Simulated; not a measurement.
# Charge states of Cl_C in SiC

Cl on a C site (Cl_C) in SiC (F4̄3m), in a supercell of 54 atoms. The energies are r²SCAN results of an electronic-structure code. Formation energies are given with chemical potentials of the pure elements. For C that is the C-rich limit. Other conditions shift all charge states alike, by an amount that depends on the compounds of Cl too. The solid line is the lowest formation energy, dotted lines continue each charge state, and the slope is the charge.

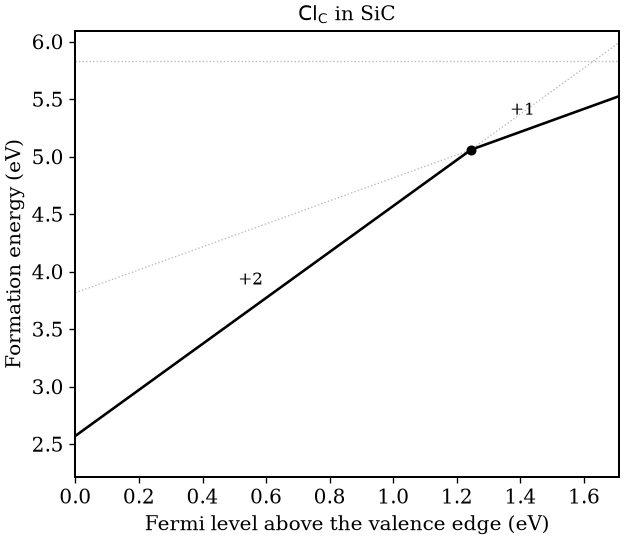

From the valence edge to the conduction edge the lowest charge state goes +2 → +1. The transition level is ε(+2/+1) = 1.24 eV, counted from the valence edge.

| charge state | formation energy at the valence edge (eV) | at the conduction edge (eV) |
| --- | --- | --- |
| +2 | 2.57 | 5.99 |
| +1 | 3.82 | 5.53 |
| 0 | 5.83 | 5.83 |

Charge states from +2 to −1 were run. In charge state −1 carriers would sit in a band of the host, so it is left out. The corrections for finite cell size reach 1.30 eV. The gap is 1.71 eV in r²SCAN, as a rule still less than the measured one. Cl is taken from the pure element. If one of its compounds is more stable under these conditions, the defect costs more, by the same amount in every charge state.

Unless a measurement is named, the values are calculated.

Measured cost of this study's runs, whether or not they are used above, all on 4 threads of Intel Xeon 6975P-C (Granite Rapids), shared host:

| run | level | formula | atoms | charge | k-mesh | cutoff | runs | wall time |
| --- | --- | --- | --- | --- | --- | --- | --- | --- |
| relaxation of atoms | r2SCAN | Si27C26Cl | 54 | -1 to +1 | 2×2×2 | 500 eV | 2 | 70 to 87 s each |
| relaxation of atoms | r2SCAN, spin-polarised | Si27C26Cl | 54 | -1 to +2 | 2×2×2 | 500 eV | 4 | 2.5 to 3.9 min each |
| relaxation of atoms | r2SCAN | SiC | 2 | 0 | 6×6×6 | 500 eV | 1 | 0.65 s |
| SCF, from a saved state | r2SCAN | Si27C26Cl | 54 | -1 to +1 | 2×2×2 | 500 eV | 2 | 9 to 9.4 s each |
| SCF, from a saved state | r2SCAN, spin-polarised | Si27C26Cl | 54 | 0 | 2×2×2 | 500 eV | 5 | 34 to 85 s each |
| SCF and fields at the nuclei, from a saved state | r2SCAN, spin-polarised | Si27C26Cl | 54 | -1 to +2 | 2×2×2 | 500 eV | 4 | 20 to 22 s each |
| SCF and bands | r2SCAN | SiC | 2 | 0 | 6×6×6 | 500 eV | 1 | 0.96 s |
| place-levels (post-processing) | r2SCAN | Si27C26Cl | 54 | 0 | – | – | 1 | 0.49 s |

Each time is that of one step. Some steps read the files of earlier runs, which need not all be listed here.
